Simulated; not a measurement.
# Which axis? Three views of Cd₂TeSe

Cd₂TeSe in the tetragonal space group P4̄m2, with a = 4.397 Å and c = 6.190 Å. This is the relaxed structure, by LDA.

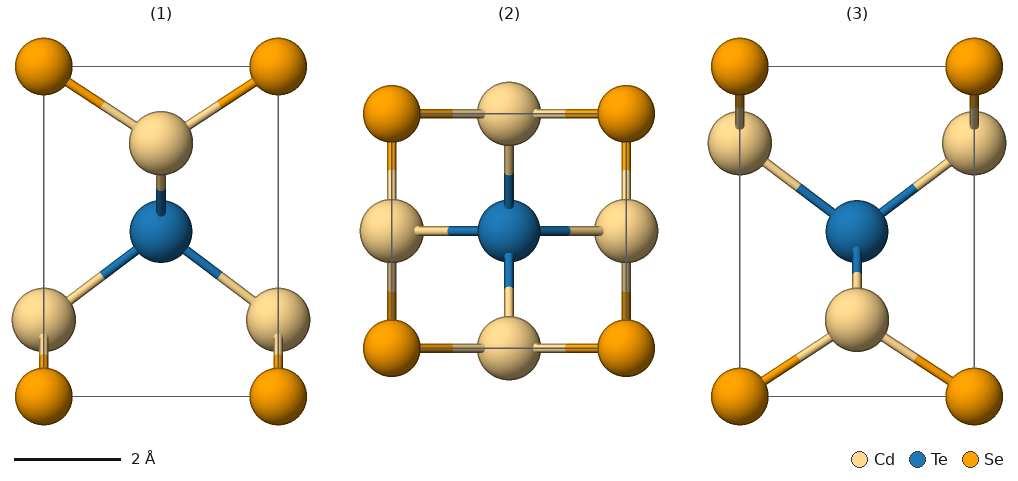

## Questions

1. Which panel looks down c?

## Answers

1. Panel (2). Down c the outline of a tetragonal cell is a square, 4.40 Å on a side. The other two show rectangles of 4.40 by 6.19 Å.

Atoms that lie behind one another merge in such a view: the 13 balls drawn show at 8 places down a, 8 places down b and 9 places down c.

The structure was constructed for the calculation and doesn't come from an experiment.

The run (cell relaxation, LDA, Cd2TeSe, 8 atoms, k-mesh 6×6×6, cutoff 420 eV) took 69 s on 8 threads of Arm Neoverse V2, shared host.
